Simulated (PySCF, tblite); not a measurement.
**C4H5F3SeSi: geometry, infrared bands and NMR shifts**

Aim: predict the infrared bands and NMR shifts of C4H5F3SeSi (`FC(F)(F)C1=CC[SiH2][Se]1`).

The runs use tblite 0.8.0 and PySCF 2.14.0, with density-fitted response routines of our own; the level of theory stands in each step. All values are computed, except where a source is named. Atoms are numbered from 0 throughout.

## 1. The starting structure

14 atoms, charge 0, multiplicity 1; geometry from: force field or distance geometry start.

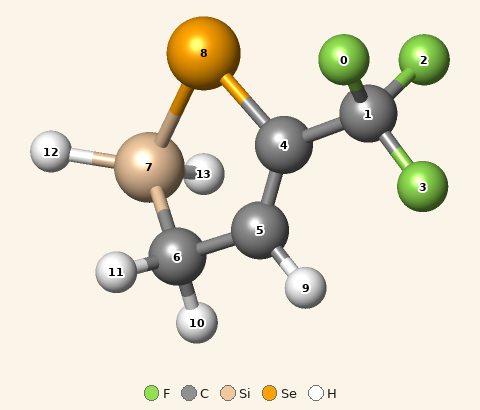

As it starts; fluorine green, carbon grey, silicon light orange, selenium orange, hydrogen white, atoms numbered.

## 2. Relaxing the molecule with GFN2-xTB

The job: settings as JSON, then the geometry in Å.

```
{"job": {"kind": "relax", "xc": "GFN2-xTB", "basis": "xTB"}, "charge": 0, "multiplicity": 1}
F     -3.107700     0.668400    -0.287700
C     -2.327200     0.073300     0.647600
F     -2.527300     0.748900     1.856200
F     -2.719900    -1.215100     0.875000
C     -0.851600     0.174100     0.294700
C     -0.074100    -0.834300     0.097100
C      1.333800    -0.680300    -0.258900
Si     2.037100     0.917100     0.434500
Se    -0.038700     1.908400     0.093800
H     -0.494800    -1.889300     0.219100
H      1.877100    -1.528100     0.270900
H      1.528000    -0.777800    -1.346600
H      2.964400     1.572100    -0.454800
H      2.400300     0.862200     1.816800
```

Started as:

```
$ OMP_NUM_THREADS=1 python probes_run.py task.json out
```

The driver reads the jobs from task.json and runs them one after another.

Log:

```text
step      E/eV     max force
  0    -822.06667    3.585
  1    -822.32257    2.282
  2    -822.42101    0.938
  3    -822.46577    0.611
  4    -822.49814    0.373
  5    -822.51421    0.336
  6    -822.52884    0.246
  7    -822.53734    0.238
  8    -822.54306    0.196
  9    -822.54718    0.180
 10    -822.55055    0.138
 11    -822.55360    0.162
 12    -822.55693    0.178
 13    -822.56077    0.165
 14    -822.56458    0.169
 15    -822.56730    0.154
 16    -822.56888    0.100
 17    -822.57003    0.093
 18    -822.57140    0.092
 19    -822.57333    0.135
 20    -822.57582    0.141
 21    -822.57857    0.159
 22    -822.58113    0.148
 23    -822.58332    0.116
 24    -822.58513    0.101
 25    -822.58683    0.102
 26    -822.58886    0.120
 27    -822.59136    0.130
 28    -822.59431    0.159
 29    -822.59767    0.166
 30    -822.60132    0.185
 31    -822.60467    0.145
 32    -822.60752    0.131
 33    -822.60993    0.142
 34    -822.61177    0.121
 35    -822.61336    0.106
 36    -822.61506    0.157
 37    -822.61672    0.166
 38    -822.61783    0.140
 39    -822.61901    0.121
 40    -822.61972    0.062
 41    -822.62033    0.052
 42    -822.62068    0.057
 43    -822.62108    0.069
 44    -822.62155    0.068
 45    -822.62221    0.076
 46    -822.62276    0.061
 47    -822.62304    0.041
 48    -822.62317    0.030
 49    -822.62329    0.034
 50    -822.62348    0.050
 51    -822.62372    0.050
 52    -822.62392    0.046
 53    -822.62406    0.030
 54    -822.62419    0.032
 55    -822.62435    0.039
 56    -822.62451    0.049
 57    -822.62466    0.047
 58    -822.62479    0.034
 59    -822.62494    0.050
 60    -822.62510    0.048
 61    -822.62521    0.026
 62    -822.62525    0.013
 63    -822.62528    0.011
 64    -822.62530    0.015
 65    -822.62533    0.014
 66    -822.62536    0.014
 67    -822.62538    0.015
 68    -822.62540    0.012
 69    -822.62541    0.008
```

Relaxation path: (not every step is listed)

```csv
step,energy from step 0 (eV),largest force (eV/Å)
0,0.0000,3.5848
1,-0.2559,2.2818
2,-0.3543,0.9381
3,-0.3991,0.6109
4,-0.4315,0.3731
5,-0.4475,0.3357
6,-0.4622,0.2460
7,-0.4707,0.2375
8,-0.4764,0.1961
13,-0.4941,0.1647
18,-0.5047,0.0917
23,-0.5166,0.1164
28,-0.5276,0.1594
33,-0.5433,0.1417
38,-0.5512,0.1395
43,-0.5544,0.0688
48,-0.5565,0.0304
53,-0.5574,0.0299
58,-0.5581,0.0338
63,-0.5586,0.0112
64,-0.5586,0.0148
65,-0.5587,0.0136
66,-0.5587,0.0139
67,-0.5587,0.0149
68,-0.5587,0.0116
69,-0.5587,0.0078
```

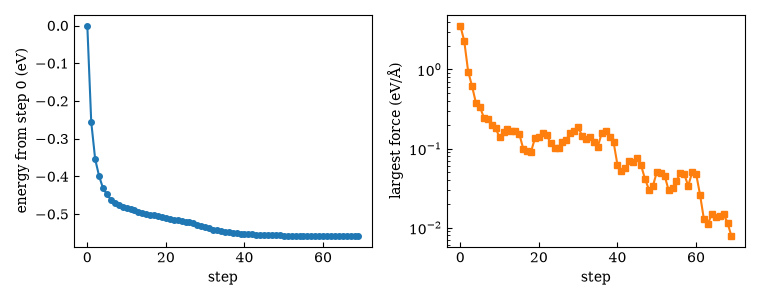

Energy and largest force along the relaxation.

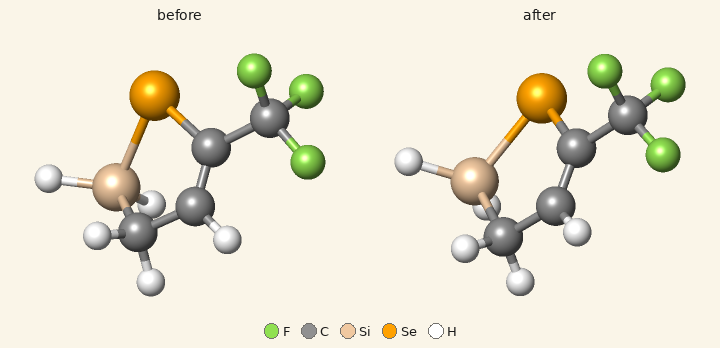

The geometry before (left) and after (right).

Distances of close pairs at the start and the end, largest changes first:

```csv
bond,before (Å),after (Å),change (Å)
C5–H9,1.142,1.082,-0.060
C1–F2,1.399,1.341,-0.058
C6–H10,1.138,1.091,-0.047
C4–C5,1.289,1.330,+0.041
C6–Si7,1.878,1.915,+0.037
Si7–Se8,2.325,2.291,-0.034
Si7–H13,1.430,1.462,+0.032
C1–C4,1.521,1.490,-0.031
```

The final coordinates are the input of the step that follows.

## 3. Infrared spectrum with GFN2-xTB

The job: settings as JSON, then the geometry in Å.

```
{"job": {"kind": "ir", "xc": "GFN2-xTB", "basis": "xTB"}, "charge": 0, "multiplicity": 1}
F     -2.935715     0.704971    -0.406351
C     -2.300611     0.111538     0.620580
F     -2.708894     0.744508     1.730083
F     -2.787087    -1.138761     0.689339
C     -0.819416     0.157297     0.465548
C     -0.089954    -0.880898     0.066884
C      1.385939    -0.789726    -0.101254
Si     1.978592     0.975180     0.347104
Se    -0.071188     1.863884     0.854746
H     -0.569287    -1.828833    -0.139232
H      1.862782    -1.545718     0.524774
H      1.641492    -1.046692    -1.130870
H      2.570767     1.675680    -0.790849
H      2.841902     0.997098     1.527358
```

Log:

```text
mode    cm-1     km/mol
  1      11.7      0.45
  2      52.1      0.07
  3     128.3      0.93
  4     135.6      0.20
  5     220.2      6.90
  6     269.4      0.71
  7     296.6      0.98
  8     363.6     30.74
  9     416.5      4.23
 10     428.1      3.33
 11     452.7     33.83
 12     490.9      1.59
 13     502.7      0.79
 14     567.8      9.83
 15     572.6     21.63
 16     619.9    221.62
 17     646.1     38.18
 18     721.3     81.89
 19     728.2    110.46
 20     753.8    251.78
 21     809.3      0.04
 22     904.9     79.19
 23    1030.2    180.48
 24    1037.1    219.23
 25    1066.0    128.02
 26    1088.3     17.84
 27    1208.4     80.15
 28    1217.6     96.33
 29    1253.9     39.97
 30    1430.6     13.04
 31    1663.4     42.42
 32    2263.8    256.28
 33    2271.4    203.78
 34    2959.4     11.97
 35    2982.2      2.59
 36    3055.5      7.31
```

The strongest bands and the atoms that carry them (share of the mass-weighted mode):

```csv
cm⁻¹,km/mol,atoms
620,221.6,"H13 43 %, H12 42 %"
728,110.5,"C6 47 %, Si7 24 %"
754,251.8,"H13 47 %, H12 47 %"
1030,180.5,"C1 36 %, C5 12 %, H10 12 %, F0 11 %"
1037,219.2,"C1 54 %, F2 12 %"
1066,128.0,"C1 63 %, F3 11 %"
2264,256.3,H13 94 %
2271,203.8,H12 95 %
```

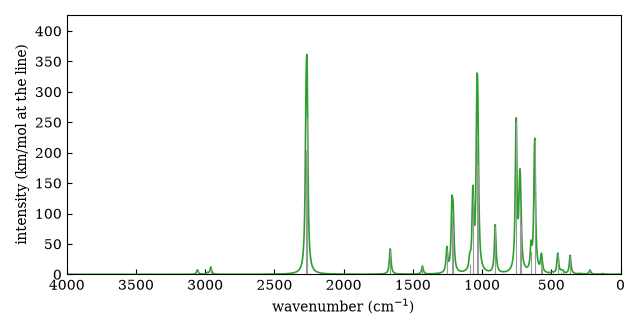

The infrared spectrum from these modes, unscaled. Lines are broadened to a width of 14 cm⁻¹ (Lorentzian).

## 4. Nuclear shieldings: PBE0/pcSseg-1

The job, as its differences from that of step 3:

```diff
@@ -1,2 +1,2 @@
-{"job": {"kind": "ir", "xc": "GFN2-xTB", "basis": "xTB"}, "charge": 0, "multiplicity": 1}
+{"job": {"kind": "nmr", "xc": "PBE0", "basis": "pcSseg-1"}, "charge": 0, "multiplicity": 1}
 F     -2.935715     0.704971    -0.406351
```

Level: GIAO PBE0/pcSseg-1 NMR shielding, non-relativistic, gas phase.

Log:

```text
coarse grid: 62728 points
cycle   1  E = -3144.7033683171  dE =  4.459e-01  |g| = 1.106e+00  |ddm| = 3.877e+00
cycle   2  E = -3144.5570687045  dE =  1.463e-01  |g| = 1.396e+00  |ddm| = 1.240e+00
cycle   3  E = -3144.8445492565  dE = -2.875e-01  |g| = 2.218e-01  |ddm| = 8.919e-01
cycle   4  E = -3144.8513536758  dE = -6.804e-03  |g| = 1.108e-01  |ddm| = 2.778e-01
cycle   5  E = -3144.8543483851  dE = -2.995e-03  |g| = 2.555e-02  |ddm| = 1.116e-01
cycle   6  E = -3144.8544569248  dE = -1.085e-04  |g| = 4.074e-03  |ddm| = 1.928e-02
cycle   7  E = -3144.8544600880  dE = -3.163e-06  |g| = 1.912e-03  |ddm| = 6.637e-03
final grid: 131504 points
cycle   8  E = -3144.8544607782  dE =  1.469e-06  |g| = 3.027e-03  |ddm| = 6.209e-03
cycle   9  E = -3144.8544568373  dE =  3.941e-06  |g| = 4.912e-03  |ddm| = 9.269e-03
cycle  10  E = -3144.8544633585  dE = -6.521e-06  |g| = 3.179e-04  |ddm| = 5.641e-03
cycle  11  E = -3144.8544633785  dE = -1.998e-08  |g| = 7.873e-05  |ddm| = 3.194e-04
cycle  12  E = -3144.8544633799  dE = -1.443e-09  |g| = 8.644e-06  |ddm| = 7.355e-05
cycle  13  E = -3144.8544633800  dE = -2.683e-11  |g| = 2.056e-06  |ddm| = 8.286e-06
converged SCF energy = -3144.8544633800

GIAO shielding tensors (ppm)
atom      isotropic    diamagn.    paramagn.     s11        s22        s33       span
  0 F      240.108     472.908    -232.800    158.705    229.495    332.123    173.418
  1 C       55.932     240.680    -184.747     51.766     53.991     62.039     10.273
  2 F      243.649     471.299    -227.651    168.704    233.913    328.330    159.626
  3 F      258.609     474.043    -215.434    175.382    247.698    352.747    177.365
  4 C       42.469     264.598    -222.129    -45.940     80.695     92.651    138.591
  5 C       48.280     252.689    -204.409    -57.044     58.246    143.639    200.683
  6 C      163.170     253.109     -89.939    137.279    159.592    192.640     55.360
  7 Si     358.447     878.252    -519.804    301.175    359.963    414.203    113.028
  8 Se    1850.902    2999.463   -1148.561   1307.206   1628.787   2616.714   1309.508
  9 H       24.866      32.250      -7.384     21.471     24.126     29.001      7.531
 10 H       29.178      29.152       0.026     24.187     26.656     36.690     12.503
 11 H       29.213      29.844      -0.631     24.234     26.632     36.773     12.539
 12 H       26.328      27.379      -1.051     22.200     23.721     33.064     10.864
 13 H       26.316      27.257      -0.941     22.131     23.760     33.057     10.926
```

Run time: 93 s. Hardware: 1 thread of Arm Neoverse N1, shared host; peak memory 0.9 GiB.

Shifts follow as δ = σ(reference) − σ, with reference shieldings (ppm) from runs at the same level and on the same kind of geometry: ¹H TMS 31.72, ¹³C TMS 186.9, ²⁹Si TMS 349.2, ¹⁹F CFCl3 170.9, ⁷⁷Se Me2Se 1758. The references are single molecules in the gas phase, so shifts against H2O, NH3, PH3, H3PO4 or CFCl3 are not on the usual liquid scales and can be off by tens of ppm. Atoms listed in one row are averaged.

```csv
atoms,environment,σ (ppm),δ (ppm)
C4,fully substituted alkene carbon,42.5,144.5
C5,alkene CH,48.3,138.6
C1,CF3 carbon,55.9,131.0
C6,allylic sp3 CH2 bonded to Si,163.2,23.8
H9,hydrogen on an alkene CH,24.87,6.85
"H12, H13","hydrogen on a silicon bonded to C, Se, in a 5-membered ring",26.32,5.39
"H10, H11",hydrogen on an allylic sp3 CH2 bonded to Si,29.20,2.52
"F0, F2, F3",fluorine of a CF3 group,247.5,-76.5
Si7,"silicon bonded to C, Se, 2 H, in a 5-membered ring",358.4,-9.3
Se8,"selenium bonded to C, Si, in a 5-membered ring",1851,-93
```

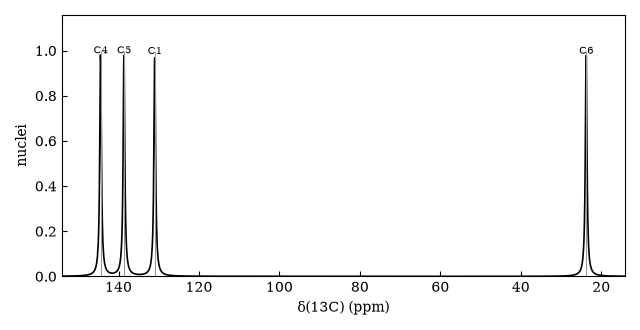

¹³C lines at the computed shifts, without couplings. Lines are broadened to a width of 0.48 ppm (Lorentzian).

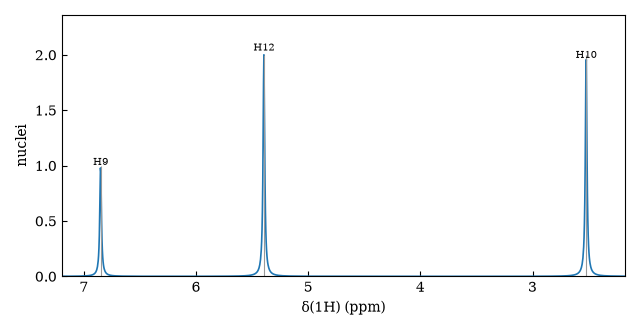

¹H lines at the computed shifts, without couplings. Lines are broadened to a width of 0.02 ppm (Lorentzian).

Charges from the same density, by scheme (e):

```csv
atoms,Mulliken,IAO,Hirshfeld,ESP fit
"F0, F2, F3",-0.27,-0.28,-0.10,-0.19
C1,0.92,0.80,0.25,0.68
C4,-0.50,-0.20,-0.08,-0.49
C5,0.00,-0.13,-0.05,0.21
C6,-0.49,-0.54,-0.15,-0.55
Si7,0.73,0.64,0.32,0.61
Se8,-0.19,-0.03,-0.03,-0.11
```

Mulliken charges:

F0 -0.27; C1 0.92; F2 -0.27; F3 -0.27; C4 -0.50; C5 0.00; C6 -0.49; Si7 0.73; Se8 -0.19; H9 0.11; H10 0.17; H11 0.17; H12 -0.06; H13 -0.06

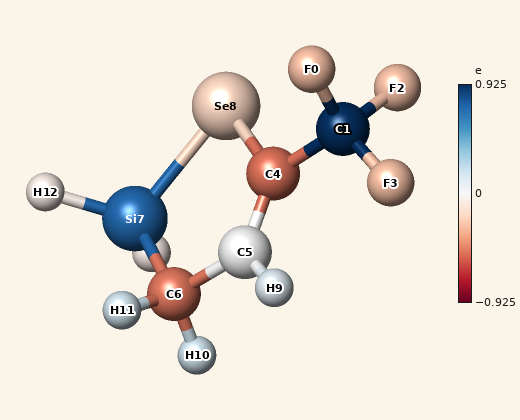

Mulliken charges, as colours on the atoms.

Mayer bond orders: F0–C1 1.01, C1–F2 1.00, C1–F3 1.00, C1–C4 0.98, C4–C5 1.77, C5–C6 1.05, C6–Si7 0.90, Si7–Se8 0.89, Se8–C4 1.06.

Ring of atoms C4, C5, C6, Si7, Se8: NICS(0) -4.4, NICS(1) -2.7, NICS(1)zz 0.7 ppm (means of both faces).

The fields below are evaluated on a grid from the run's orbitals.

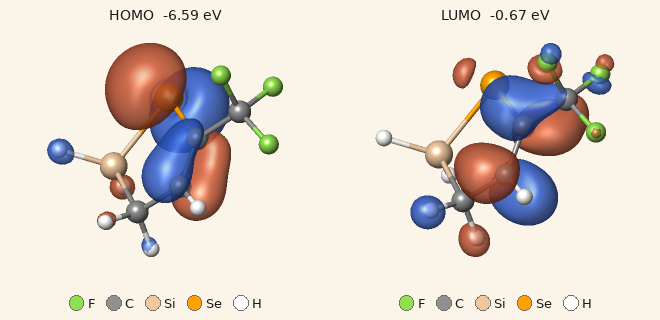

PBE0/pcSseg-1 orbitals near the gap, drawn at the value that encloses 70 % of each; the two colours are the two signs.

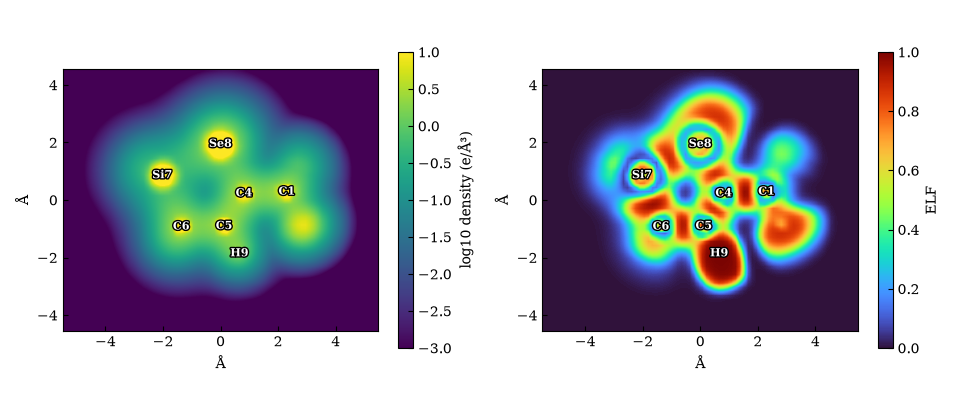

Density (left) and ELF (right) in a plane through or near 7 of the atoms.

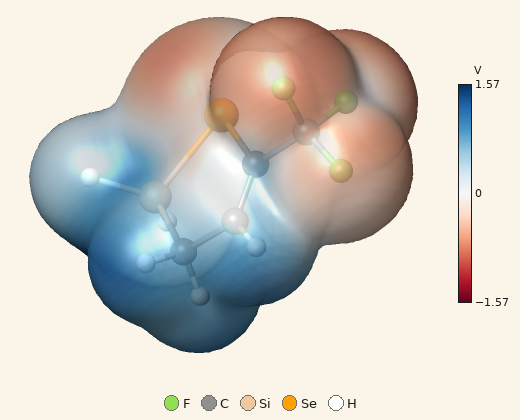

The potential that a unit positive charge feels on the 0.002 e/bohr³ surface, from -0.75 V near F0 to 1.57 V near Si7.

## 5. Outcome

```
                                                                 quantity                          value
                                strongest single infrared mode (GFN2-xTB)          2264 cm⁻¹, 256 km/mol
                                             zero-point energy (GFN2-xTB)                  49.5 kcal/mol
                                   ¹³C shifts against TMS (PBE0/pcSseg-1)  144.5, 138.6, 131.0, 23.8 ppm
   ¹H shifts against TMS (PBE0/pcSseg-1, means over atoms taken as alike)           6.85, 5.39, 2.52 ppm
¹⁹F shifts against CFCl3 (PBE0/pcSseg-1, means over atoms taken as alike)                      -76.5 ppm
                                  ²⁹Si shifts against TMS (PBE0/pcSseg-1)                       -9.3 ppm
                                ⁷⁷Se shifts against Me2Se (PBE0/pcSseg-1)                        -93 ppm
                                    surface potential, least and greatest             -0.75 V and 1.57 V
```

What this shows: Over 69 steps the energy fell by 0.559 eV; of the close pairs, C5–H9 changed most, 1.142 to 1.082 Å. All 36 modes are real, so the xTB geometry is a minimum. The strongest single mode, at 2264 cm⁻¹, moves mainly H13. Unscaled tight-binding wavenumbers are off by several per cent, some by more. Its intensities can rank the bands wrongly. The most deshielded hydrogen is H9 (hydrogen on an alkene CH), at 6.85 ppm: olefinic region. At PBE0/pcSseg-1: The largest span, 1310 ppm, is at Se8, where the paramagnetic term is -1149 ppm. By nearest atom (PBE0/pcSseg-1), the HOMO sits on Se8 62 %; C5 16 % and the LUMO on C4, C5 about 31 % each; H9 7 %. Spin-orbit coupling is left out, which matters for shieldings and couplings at and beside the heavy atoms.
